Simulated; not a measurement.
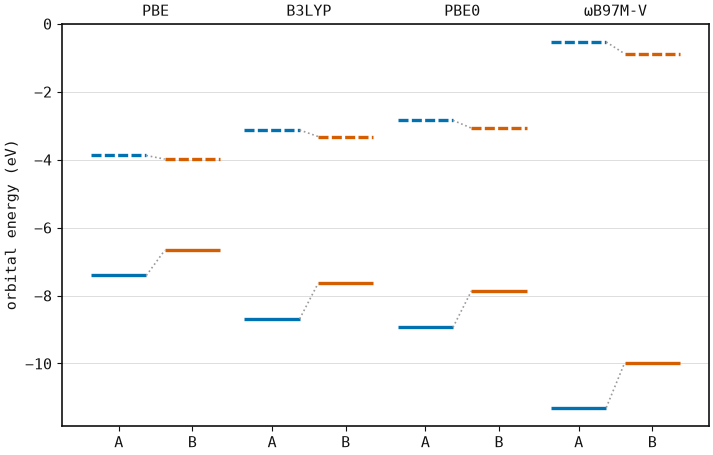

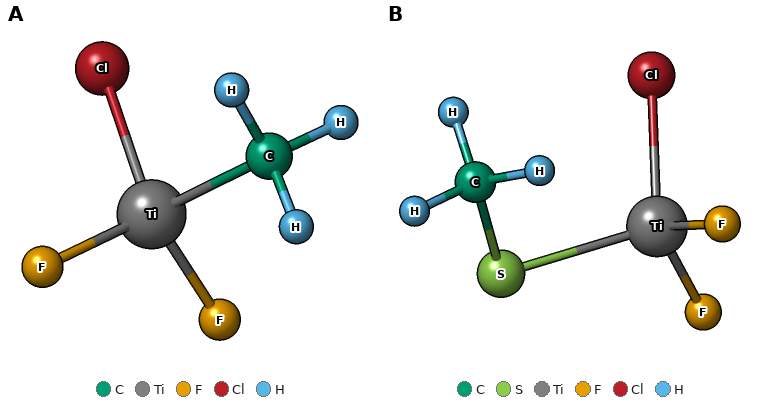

One change: A, CH₃ClF₂Ti (SMILES [CH3][Ti]([F])([F])[Cl]), becomes B, CH₃ClF₂STi (SMILES C[S][Ti]([F])([F])[Cl]). CH₃ on Ti is replaced by CH₃S (bound through S). HOMO (solid) and LUMO (dashed) computed in def2-TZVPP at PBE0-D4/def2-TZVP geometries, both minima by their frequencies, gas phase.

> What does the change do to HOMO and LUMO?

PBE: the HOMO rises by 0.74 eV, the LUMO falls by 0.11 eV, and the separation goes from 3.53 to 2.68 eV. B3LYP: the HOMO rises by 1.04 eV, the LUMO falls by 0.19 eV, and the separation goes from 5.56 to 4.32 eV. PBE0: the HOMO rises by 1.07 eV, the LUMO falls by 0.23 eV, and the separation goes from 6.09 to 4.79 eV. ωB97M-V: the HOMO rises by 1.32 eV, the LUMO falls by 0.35 eV, and the separation goes from 10.76 to 9.09 eV.

> Do the functionals agree on the effect?

They agree on the direction for both levels; the HOMO shift lies between 0.74 and 1.32 eV and the LUMO shift between −0.35 and −0.11 eV, while the separations themselves differ by up to 7.2 eV between functionals.

Note: one conformer of each flexible molecule.
